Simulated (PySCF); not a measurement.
# Run report: C₂H₃O (charge +1), single-point calculation

The run: single-point calculation of C₂H₃O, charge +1. Method and program: BLYP/def2-TZVP, RKS (PySCF 2.14.0).

The geometry is that of the parent species in another charge or spin state. The geometry comes from this level: PBE0-D4/def2-TZVP.

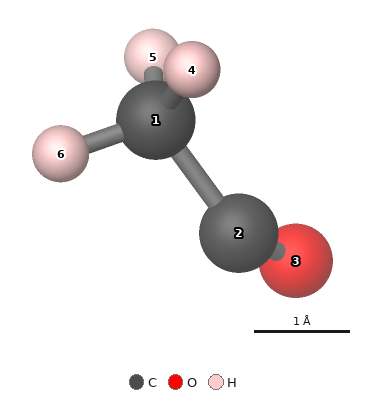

The structure (ball-and-stick view, seen at a tilt; atoms are numbered from 1 in the order of the input). Bond lengths as drawn: C–C 1.50 Å, C–H 1.09 Å and C–O 1.18 Å.

**Input (job.py)**
```python
from pyscf import gto, dft

mol = gto.Mole()
mol.atom = 'mol.xyz'
mol.basis = 'def2-tzvp'
mol.charge = 1
mol.max_memory = 1860
mol.verbose = 3
mol.spin = 0
mol.build()

myscf = dft.RKS(mol, xc='blyp')
myscf.grids.level = 5
myscf.conv_tol = 1e-10
myscf.kernel()
if not myscf.converged:
    myscf = myscf.newton().run(myscf.mo_coeff, myscf.mo_occ)

e_tot = myscf.e_tot
print('Final energy', e_tot)
```

**File mol.xyz**
```
6
C2H3O
C     -0.150600     0.360900    -0.246200
C     -0.095300    -0.937800     0.496900
O      0.811800    -1.439800     1.050900
H     -0.929700     0.983800     0.196900
H      0.814100     0.875700    -0.222400
H     -0.450200     0.157100    -1.276100
```

Launch command:
```bash
OMP_NUM_THREADS=1 python job.py
```

**The program's output**
```
converged SCF energy = -152.90140561946
Final energy -152.90140561946043
```

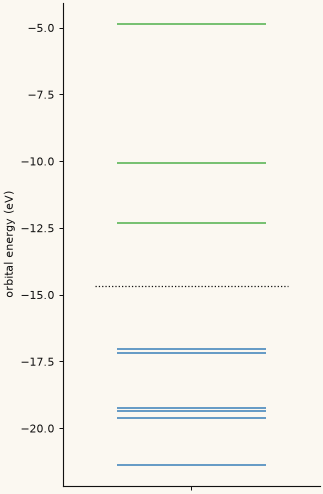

Orbital energies near the frontier; the dotted line parts filled from empty levels, and levels within 0.02 eV of each other stand side by side. Highest filled −17.02 eV, lowest empty −12.31 eV, 4.71 eV apart.

**Summary**

| quantity | value |
| --- | --- |
| outcome | converged |
| total energy | −152.901406 hartree |
| basis functions | 111 |
| HOMO | −17.02 eV |
| LUMO | −12.31 eV |
| hardware | 1 thread of Intel Xeon @ 2.50GHz (Skylake/Cascade Lake), 32 GiB of memory available, shared host |
| wall time | 18 s |
| peak memory | 0.57 GiB |

**Notes**

Further notes kept with the run: dipole of an ion depends on the origin.
